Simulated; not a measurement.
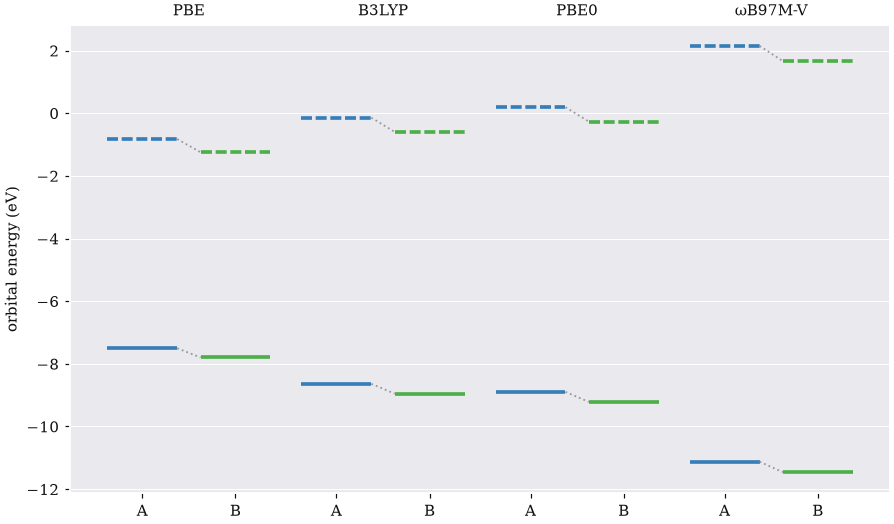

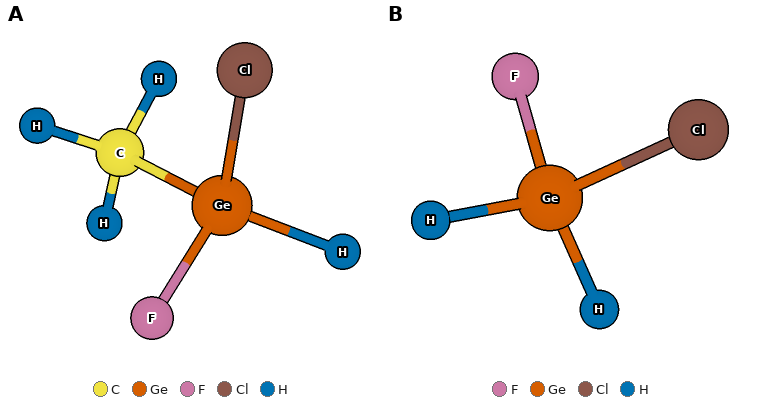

One change: A, CH₄ClFGe (SMILES [CH3][Ge@H]([F])[Cl]), becomes B, GeH₂ClF (SMILES [F][GeH2][Cl]). CH₃ on Ge is replaced by H. HOMO (solid) and LUMO (dashed) computed in def2-TZVPP at PBE0-D4/def2-TZVP geometries, both minima by their frequencies, gas phase. Empty levels above zero depend strongly on the basis.

What does the change do to HOMO and LUMO?

Answer. PBE: the HOMO falls by 0.29 eV, the LUMO falls by 0.42 eV, and the separation goes from 6.68 to 6.55 eV. B3LYP: the HOMO falls by 0.31 eV, the LUMO falls by 0.45 eV, and the separation goes from 8.50 to 8.36 eV. PBE0: the HOMO falls by 0.32 eV, the LUMO falls by 0.46 eV, and the separation goes from 9.09 to 8.95 eV. ωB97M-V: the HOMO falls by 0.33 eV, the LUMO falls by 0.49 eV, and the separation goes from 13.27 to 13.12 eV.

Do the functionals agree on the effect?

Answer. They agree on the direction for both levels; the HOMO shift lies between −0.33 and −0.29 eV and the LUMO shift between −0.49 and −0.42 eV, while the separations themselves differ by up to 6.6 eV between functionals.
